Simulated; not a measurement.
MgPtBr4: geometry relaxation (part 1 of 3)

System: MgPtBr4 (I-4, 6 atoms in the cell).
Method: DFT, PBEsol, plane waves, PAW, no spin polarisation.

The structure was built on a prototype by a generator; it need not be a known phase.

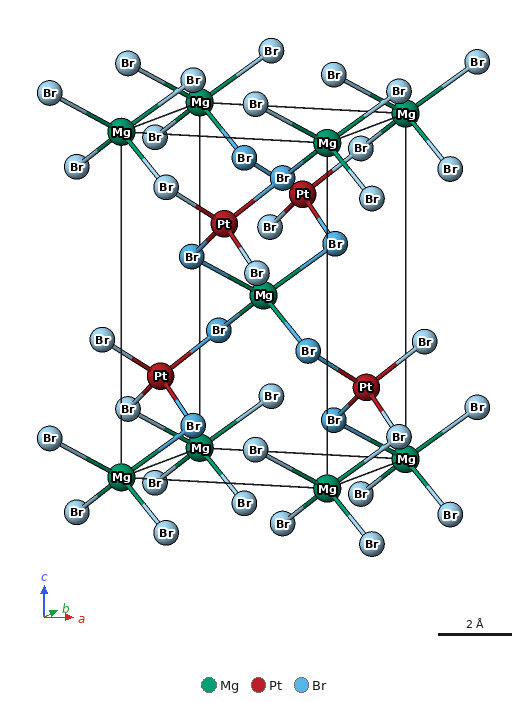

Fig. 1: The input geometry (ball-and-stick view of the cell 2 times as large as that of the calculation, set on its symmetry axes, seen slightly off an axis; neighbours outside the cell are drawn fainter). An atom can appear more than once, as a periodic image. Near neighbours in the periodic cell (some may lie outside the picture): Mg has 4 Br at 2.63 Å; Pt has 4 Br at 2.16 Å; Br has 1 Mg at 2.63 Å and 1 Pt at 2.16 Å.

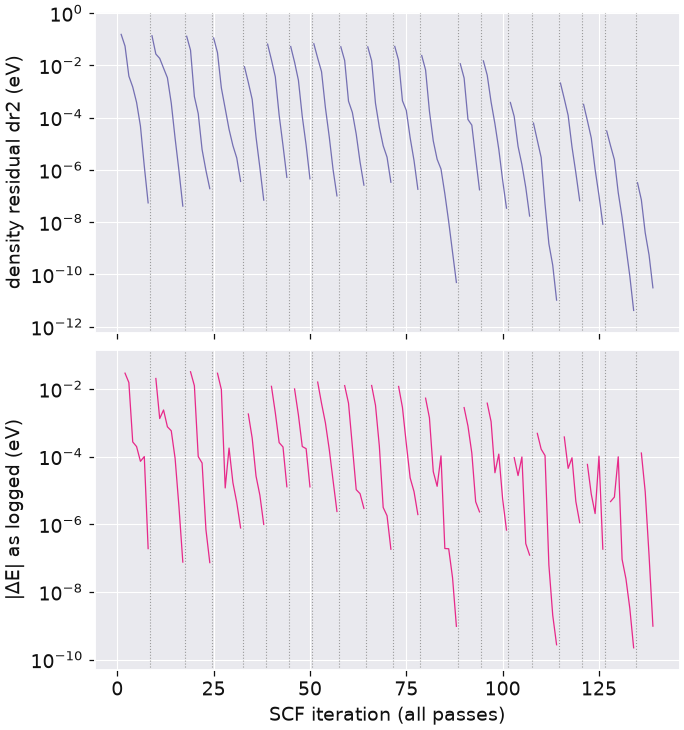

Fig. 2: Convergence of the self-consistent field: density residual dr2 and size of the energy change against the SCF iteration. The dotted lines part the SCF passes of the relaxation: geometry steps, rejected trials and re-solves on a re-selected basis. The 20 passes take 5 to 10 iterations each, 139 in all.

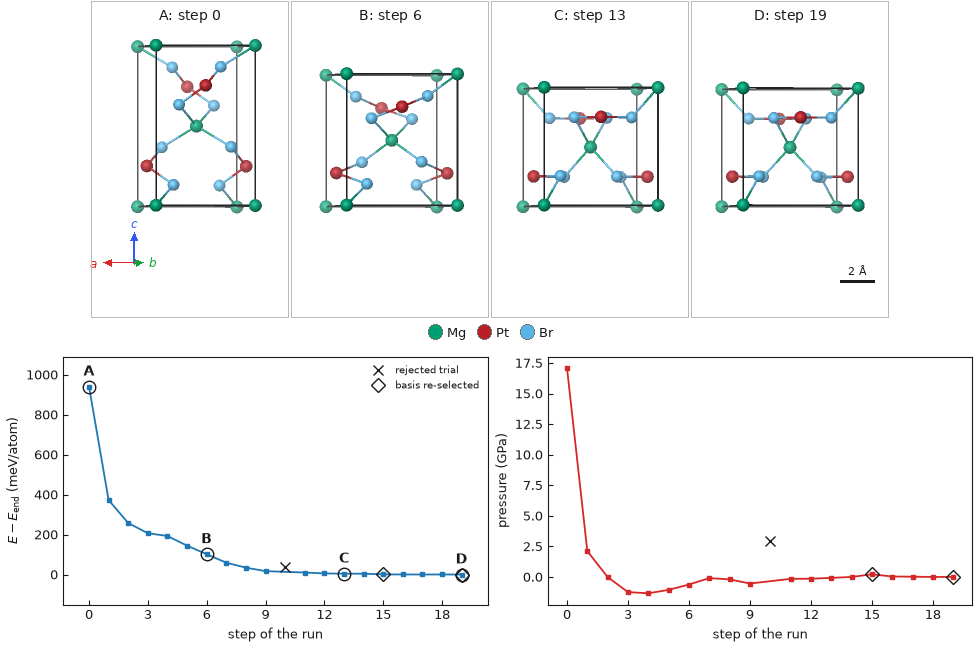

Fig. 3: Frames of the relaxation (ball-and-stick view of the cell 2 times as large as that of the calculation, set on its symmetry axes, seen at an oblique angle) above the curves, on which the letters mark them (the first geometry is step 0 here and step 1 in the log).

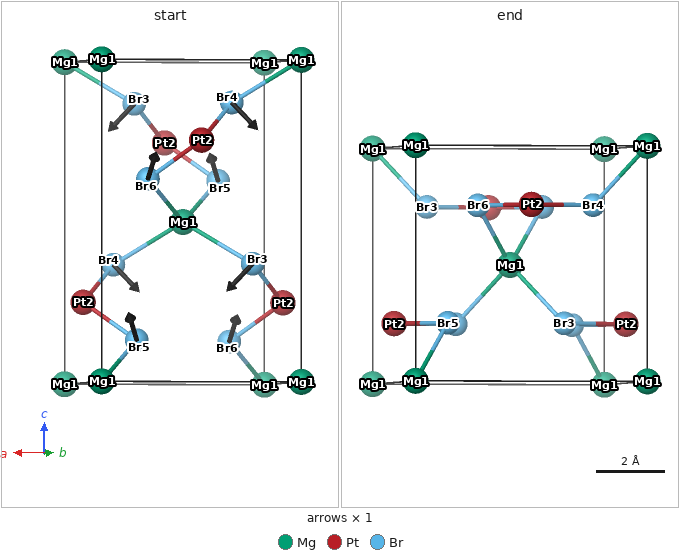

Fig. 4: Before (left) and after (right) the relaxation, at one scale (ball-and-stick view of the cell 2 times as large as that of the calculation, set on its symmetry axes, seen at an oblique angle). The black arrows give the displacements (without the part carried along by the change of the cell), at true length. The largest moves relative to the cell, 1.17 Å, are those of Br3, Br4, Br5 and Br6. Pt and Mg stay in place. Cell: a = b 6.040 → 7.007 Å (+16.0 %), c 9.575 → 7.004 Å (−26.8 %). Volume −1.5 %. Among the contacts that change: Pt2–Br3 2.156 → 2.429 Å, Mg1–Br3 2.635 → 2.564 Å. Among the angles that change: Br3–Pt2–Br4 116.2° → 179.9°, Br3–Mg1–Br4 123.2° → 94.0°, Br3–Pt2–Br5 106.2° → 90.0°. The space group stays I-4 (No. 82). The energy falls by 940 meV per atom in 17 geometry steps. The largest force component goes from 4.6 to 0.00051 eV/Å. The pressure goes from 17.11 to 0.00 GPa. The line search rejected the trial step at point 10 (counted from 0) and went back. 1 further SCF at an unchanged geometry re-selected the plane-wave basis for the new cell. The energy change given includes the shifts at the re-selections in mid-walk, which come without any move. A last SCF at the same geometry on a re-selected plane-wave basis shifts the energy by −0.1 meV per atom. (Atoms are counted from 1 in the order of the input.)

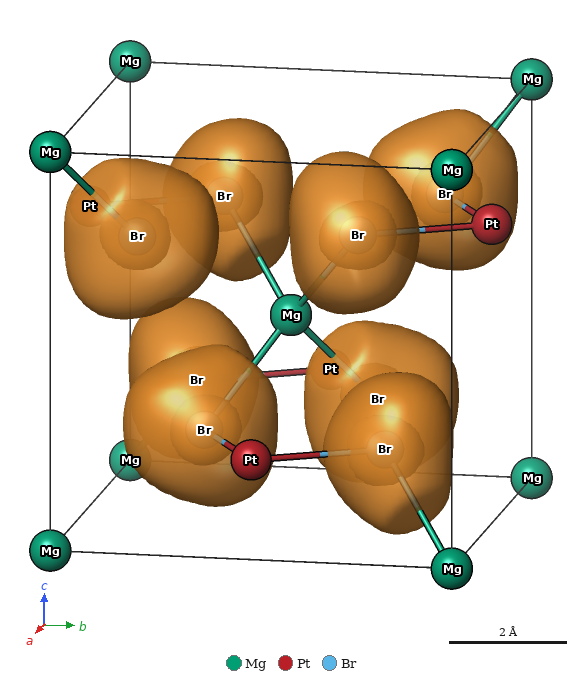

Fig. 5: Isosurface of the ELF at 0.7 (orange), seen slightly off an axis. Core shells and regions of very low density are left out. Sticks mark near contacts. The outline is the cell set on symmetry axes. Along the contacts the grid gives the following. Pt–Br (2.43 Å): the ELF is about 0.40 at the midpoint. Mg–Br (2.56 Å): the ELF is about 0.80 at the midpoint. Core electrons are frozen (PAW), so the fields are smoothed inside the atomic spheres.

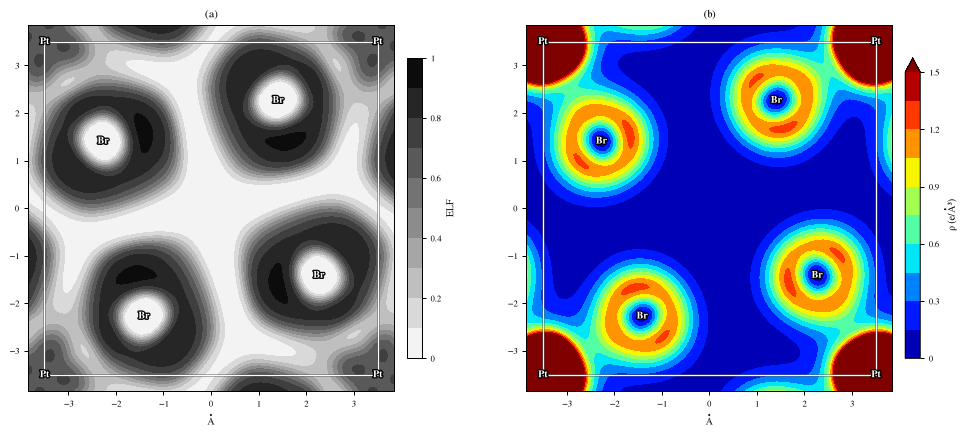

Fig. 6: (a) ELF; (b) valence pseudo-density on the (001) plane of the conventional cell. Pt–Br (2.43 Å): the density is about 0.62 e/Å³ at the midpoint; the ELF is about 0.40 at the midpoint. Away from the nuclei the density in this plane falls to 0.005 e/Å³ at its lowest. The strong features right at Pt lie inside the PAW spheres (semicore, d or f shells) and say nothing about bonding.

The input that produced these results follows, with the program's output.

### The input
```yaml
crystal:
  lattice:
    - [-3.01976237, 3.01976237, 4.78728314]
    - [3.01976237, -3.01976237, 4.78728314]
    - [3.01976237, 3.01976237, -4.78728314]
  atoms:
    - { symbol: Mg, position: [0.0, 0.0, 0.0] }
    - { symbol: Pt, position: [0.75, 0.25, 0.5] }
    - { symbol: Br, position: [0.10132626, 0.56363308, 0.92688722] }
    - { symbol: Br, position: [0.63674586, 0.17443904, 0.07311278] }
    - { symbol: Br, position: [0.82556096, 0.89867374, 0.46230682] }
    - { symbol: Br, position: [0.43636692, 0.36325414, 0.53769318] }
kpoints:
  mp_grid: { grid: [6, 6, 6] }
hamiltonian:
  xc: pbesol
scf:
  occupations: { method: fermi_dirac, width: 0.03 }
relax:
  f_tol: 0.01
  cell: {}
  max_steps: 120
output:
  write_density: true
  write_potential: true
  elf: true
  volumetric_format: npy
```

Command:
```bash
dft run input.yaml --threads 2 --pin off --max-ram 2211MiB --backend cpu --events-out ev --progress --plain --runs-dir out
```

### The program's output
```
Engine: dft, aarch64-unknown-linux-gnu
Pseudopotentials: kind: paw
Pseudopotential: Mg, paw, valence charge 10, recommended cutoff 420 eV (normal), Mg.paw
Pseudopotential: Pt, paw, valence charge 18, recommended cutoff 420 eV (normal), Pt.paw
Pseudopotential: Br, paw, valence charge 7, recommended cutoff 420 eV (normal), Br.paw
Functional definition: PBEsol
  exchange = pbesol_x
  correlation = pbesol_c
Crystal: 6 atoms, lattice volume = 174.620 Å³
Basis set: ecut = 420 eV, 3415 PW (Γ), exchange–correlation on 90×90×90 points (8 copies of the dense FFT grid, shifted against one another)
Bands: 34, of which v1, the nominal top of the filled ones, is band 28 counted from 1 (27 counted from 0)
Symmetry: 4 space group operations
Space group: I-4 (ITA 82), of the structure as read, at distance tolerance 5.6e-5 Å
k-points: 36 of 216 (time reversal used)
Non-local potential: Mg, projectors of the file, l = 0: 3, l = 1: 2, l = 2: 1
Non-local potential: Pt, projectors of the file, l = 0: 3, l = 1: 2, l = 2: 2, l = 3: 1
Non-local potential: Br, projectors of the file, l = 0: 2, l = 1: 2, l = 2: 2
PAW form: soft (Blöchl's): semilocal exchange-correlation on the pseudo side does not see the compensation charge
PAW frozen core: Mg, regenerated for the run's functional, and the local potential with it (the file was generated under x = pbe(κ = 0.804, μ = 0.2195149727645171), c = pbe(β = 0.06672455060314922))
PAW frozen core: Pt, regenerated for the run's functional, and the local potential with it (the file was generated under x = pbe(κ = 0.804, μ = 0.2195149727645171), c = pbe(β = 0.06672455060314922))
PAW frozen core: Br, regenerated for the run's functional, and the local potential with it (the file was generated under x = pbe(κ = 0.804, μ = 0.2195149727645171), c = pbe(β = 0.06672455060314922))
PAW one-centre angular grid: Mg, 110 points (default); XC on 64 Gauss nodes
PAW one-centre angular grid: Pt, 590 points (default); XC on 64 Gauss nodes
PAW one-centre angular grid: Br, 110 points (default); XC on 64 Gauss nodes
Initial density: superposition of atomic densities (neutral atoms: chi_scale 0, normalization atom), corrected by the library's trained network
Initial wavefunctions: pseudopotential atomic-orbital guess
Functional: x = pbesol(κ = 0.804, μ = 0.12345679012345678), c = pbesol(β = 0.046)
SCF iter   1: F=—  HF=-25240.575469 eV  |F-HF|=—  |Δ(HF+E_count)|=         —  Δρ=1.59e-2  dr2=1.52e-1  ethr=1.77e-3  ⟨swp⟩=9.4  Hψ=6613  notcnv=0  defer=7
preconditioner: auto → LDOS  [metal: Δε(μ)=0.015 eV  Ē_g=10.230 eV  σ=0.030 eV  W_gap=0.12  n_scr=34 (ndim 8)  ℏωp=17.8 eV  f_vac=0.086  D(μ)=3.64/eV (n_scr^D=14)  β→1.0]
SCF iter   2: F=—  HF=-25240.546239 eV  |F-HF|=—  |Δ(HF+E_count)|=   2.92e-2  Δρ=7.76e-3  dr2=5.43e-2  ethr=2.72e-4  ⟨swp⟩=2.1  Hψ=2704  notcnv=0  defer=36
SCF iter   3: F=—  HF=-25240.530836 eV  |F-HF|=—  |Δ(HF+E_count)|=   1.54e-2  Δρ=1.59e-3  dr2=3.85e-3  ethr=9.69e-5  ⟨swp⟩=2.8  Hψ=2264  notcnv=0  defer=36
SCF iter   4: F=—  HF=-25240.530565 eV  |F-HF|=—  |Δ(HF+E_count)|=   2.71e-4  Δρ=6.55e-4  dr2=1.48e-3  ethr=6.87e-6  ⟨swp⟩=1.6  Hψ=1421  notcnv=0  defer=36
SCF iter   5: F=—  HF=-25240.530368 eV  |F-HF|=—  |Δ(HF+E_count)|=   1.97e-4  Δρ=3.19e-4  dr2=3.80e-4  ethr=2.64e-6  ⟨swp⟩=2.2  Hψ=1663  notcnv=0  defer=36
SCF iter   6: F=—  HF=-25240.530296 eV  |F-HF|=—  |Δ(HF+E_count)|=   7.22e-5  Δρ=1.38e-4  dr2=4.74e-5  ethr=6.79e-7  ⟨swp⟩=2.0  Hψ=1735  notcnv=0  defer=36
SCF iter   7: F=—  HF=-25240.530396 eV  |F-HF|=—  |Δ(HF+E_count)|=   9.99e-5  Δρ=2.73e-5  dr2=1.39e-6  ethr=8.46e-8  ⟨swp⟩=2.0  Hψ=1806  notcnv=0  defer=36
SCF iter   8: F=-25240.530396 eV  HF=-25240.530396 eV  |F-HF|=7.37e-9  |Δ(HF+E_count)|=   1.90e-7  Δρ=5.00e-6  dr2=5.47e-8  ethr=1.79e-10  ⟨swp⟩=9.1  Hψ=9869  notcnv=0
SCF 1 converged in 8 iterations: F = -25240.530396 eV  dr2 = 5.47e-8
  greatest PAW one-centre occupation: 1.000 electrons in one spin orbital (limit 2), on the Mg atom at site 0 (counted from 0), in its partial waves of l = 0
relax step   1: F+E_penalty+E_count = -25240.53039576 eV  Δ(F+E_penalty+E_count) = +0.000e0 eV  max|allowed force component| = 4.567e0 eV/Å  Δτ_max = 0.0000 Å  P = +17.108 GPa  Ω = 174.620 Å³  (8 SCF iters, dr2 threshold 1.00e-7 eV, accepted)
Crystal: 6 atoms, lattice volume = 181.978 Å³
Basis set: ecut = 420 eV, 3521 PW (Γ), exchange–correlation on 90×90×90 points (8 copies of the dense FFT grid, shifted against one another)
Initial density: handed on by an earlier stage of this run
Initial wavefunctions: those handed on with the density
iter 1 solved again at ethr=2.31e-4 eV; its pass at ethr=3.10e-3 eV (dr2=1.30e-1 eV) is discarded
```

Time and hardware: the PBEsol relaxation behind this (6 atoms in its input) took 3.4 min on 2 threads of Arm Neoverse V2, with a peak memory of 0.51 GiB. The host was shared, so the time is rough. The program was a development build.
